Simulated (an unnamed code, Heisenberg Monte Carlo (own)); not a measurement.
# 1 ML Co on Pd(111), fcc site, 1 substrate layers, relaxed: checking a spin model with pencil and paper

The couplings of 1 ML Co on Pd(111), fcc site, 1 substrate layers, relaxed come from one DFT run. What ordering temperature do they give in mean field, and can the program's values be reproduced by hand?

Program: the unnamed code. Level of theory: PBE; plane-wave spin-polarised DFT, collinear, PAW, exchange couplings from one run's states; PAW set soft_1. Results are calculated unless marked as measured.

In doubt: couplings from runs with rigid moments are approximate, which bears on exchange couplings and what follows from them.

### 1. The structure

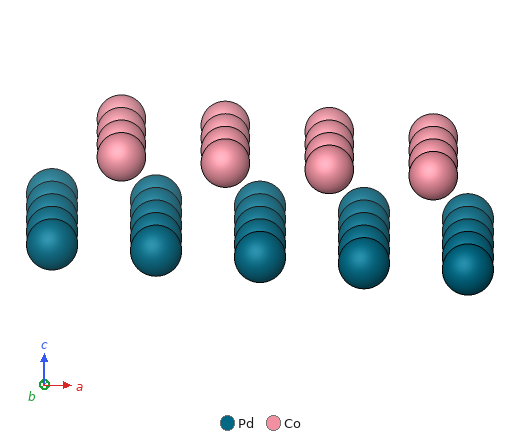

The cell as given, nearly edge on (palladium blue, cobalt pink). 4×4×1 cells are drawn. Some periodic images of atoms are drawn too.

The cell holds 2 atoms: 1 Pd and 1 Co. Its edges and angles: a = 2.753 Å, b = 2.753 Å, c = 16.091 Å, α = 90.0°, β = 90.0°, γ = 120.0°. Relaxed from a cell built as: pseudomorphic film on a typed substrate lattice, hard-sphere layer spacings, unrelaxed, 14 A of vacuum. Vacuum lies along c.

### 2. What the run gave

Contents of input.yaml:

```yaml
crystal:
  lattice:
    - [2.75276691, -2.9e-07, 0.0]
    - [-1.37638321, 2.38396622, 0.0]
    - [0.0, 0.0, 16.090928]
  atoms:
    - { symbol: Pd, position: [0.0, 0.0, 0.43725819] }
    - { symbol: Co, position: [0.66666667, 0.33333333, 0.56274181], spin: 2.1 }
magnetization:
  spin_polarized: true
kpoints:
  mp_grid: { grid: [18, 18, 1] }
  band_path:
    path:
      - [0.0, 0.0, 0.0]
      - [0.4999999997, -1.1e-09, 0.0]
      - [0.3333333331, 0.3333333324, 0.0]
      - [0.0, 0.0, 0.0]
    npoints: 11
hamiltonian:
  xc: pbe
  pseudopotentials: { kind: paw, paw: { folder: soft_1 } }
scf:
  occupations: { method: fermi_dirac, width: 0.1 }
  lower_state_search: "off"
output:
  write_bands: true
  eigenstates:
    nscf_kmesh: { grid: [32, 32, 1] }
    top_band: c27
    exchange_couplings: { magnetic: [{ species: Co }] }
checkpoint:
  read: ground.run
```

On the command line:

```console
dft run input.yaml --threads 4 --pin off --max-ram 8192MiB --backend cpu --events-out ev --progress --plain --runs-dir out
```

Numbers of over 12 decimals in the logs are rounded to 6 here.

Log:

```text
[...]
k-point 0 ↑: bands = [... 14 lower, -1.5087, -0.7732, -0.7732, -0.2241, 0.1724, 0.1724, 2.2306, 5.8752, ... 1 higher]
  k-point 1 ↑: bands = [... 14 lower, -1.4876, -0.8498, -0.7711, -0.1540, 0.0976, 0.1698, 2.4540, 5.9619, ... 1 higher]
  k-point 2 ↑: bands = [... 14 lower, -1.4188, -0.9881, -0.7520, -0.3186, 0.1620, 0.2963, 2.9938, 6.2172, ... 1 higher]
  k-point 36 ↓: bands = [... 14 lower, 0.3716, 1.1913, 1.2108, 1.4206, 6.3686, 6.5545, 7.1995, 9.2239, ... 1 higher]
[key lines of the parts left out:]
SCF converged after 3 iterations
Magnetization: 2.3593 μB (18.6796 up, 16.3204 down)
Free energy (F): -12097.530792 eV
Fermi energy:    1.130898 eV
```

Run time: 5.2 min. Hardware: 4 threads of Arm Neoverse V2, shared host; peak memory 1.8 GiB.

This run about the ferromagnetic state, at constrained moments, gave the couplings below. The convention is E = −Σ J_ij e_i·e_j over ordered pairs of unit vectors, so every pair counts twice and J > 0 favours parallel moments. The Co atoms that carry the moments see the same couplings, so one of them stands for all; s is +1 for neighbours whose moment is parallel in this state and −1 for opposed ones.

| distance (Å) | neighbours z | s | J (meV) |
| --- | --- | --- | --- |
| 2.75 | 6 | +1 | 24.3 |
| 4.77 | 6 | +1 | 2.76 |

Shells beyond 4.77 Å are left out: from this cut on the running sum stays, over the next shells, within 2.5 % of the sum out to 5.5 Å, so closeness to the program's value is partly built in; the exercise shows the formula.

### 3. The molecular field

In mean field each spin sees h = 2 J₀ m along its own direction, with J₀ = Σ z s J (the 2 comes from counting each pair twice). For classical unit spins m = coth x − 1/x with x = h/k_BT, which is x/3 for small x, so order sets in at k_BT = 2 J₀/3.

| distance (Å) | z × s × J | term (meV) | running J₀ (meV) | 2 J₀/3k_B (K) |
| --- | --- | --- | --- | --- |
| 2.75 | 6 × (+1) × (24.3) | 146 | 146 | 1128 |
| 4.77 | 6 × (+1) × (2.76) | 16.6 | 162 | 1256 |

With k_B = 0.08617 meV/K: T = 2 × 162.4 / (3 × 0.08617) = 1256 K. The program, summing all shells, gives 1217 K.

### 4. A magnon energy

A small precession e_i ∝ exp(iq·R_i) about the ferromagnet obeys ħω(q) = (2g/μ)[J(0) − J(q)], without damping, with g = 2, μ = 2.354 the moment in Bohr magnetons that a rotation carries, and J(q) = Σ J cos(q·R). At the point M, q = (0.500, 0.000, 0.000) in fractions of the reciprocal vectors:

| distance (Å) | z | Σ cos(q·R) | (z − Σ cos) × J (meV) |
| --- | --- | --- | --- |
| 2.75 | 6 | -2.00 | 194 |
| 4.77 | 6 | -2.00 | 22.1 |

The sum is 216 meV, so ħω = 4 × 216.5 / 2.354 = 368 meV. The program's branch has 357 meV there.

### 5. Energies of other orders

The energy of a collinear order is −Σ z s J a spin, with the signs s of that order. Summed by program over every pair out to 5.5 Å, against the free energies of self-consistent runs at a smearing of 0.1 eV (meV a magnetic atom, above «ferro +»; q in fractions of the reciprocal vectors of the smallest cell):

| typed order | from the couplings | self-consistent | largest moment (μB) |
| --- | --- | --- | --- |
| antiferro q=(0,1/2,0) +− | 217 | 212 | 1.99 |

### 6. What came out

| Quantity | Value |
| --- | --- |
| J₀ from the table | 162 meV |
| mean-field temperature by hand | 1256 K |
| mean-field temperature of the program | 1217 K |
| magnon at M, by hand and by the program | 368 and 357 meV |

**Reading.** The table gives J₀ = 162 meV and a mean-field temperature of 1256 K, 3.2 % from the program's value. Summed by distance, the neighbours at 2.75 Å support the order most, with 146 meV. The couplings miss the energies of the other orders by up to 2 %; leaving out the last 1 Å of pairs moves the sums by up to 22.1 meV.

Caveats: Isotropic couplings in fewer than three dimensions give no order above 0 K, so the mean-field number is a scale of the couplings and no transition. Couplings at another state differ pair by pair by 24 % of their summed size (both at constrained moments), so a Heisenberg model is only rough here. In sibling runs with other settings (the kind of rotation; 1 of 1 at rigid moments) this order has 1118 K in mean field. This exercise is set only for crystals whose listed pairs give the program's mean-field value within 4 %, so that agreement is no test of the method. Temperatures are for classical spins of fixed length. The self-consistent state leaves out spin–orbit coupling, though moments sit on 4d or 5d atoms. The program's own search for lower states was off in the run that this rests on.

[Logs and program files are shortened in this print: banners, set-up blocks, solver, clock and traceback lines can be left out without a mark of their own.]

[Logs are printed without paths, hosts, clocks, repeated set-up lines and the standing remarks that a program may print on its own settings, such as how far it seeks lower states.]

[Hosts, paths, dates, database ids (printed as entryN), source tags and the programs' standing remarks are cut or masked in the printed files.]

[Where a cell is said to come from a database of computed structures, the database is the Materials Project.]
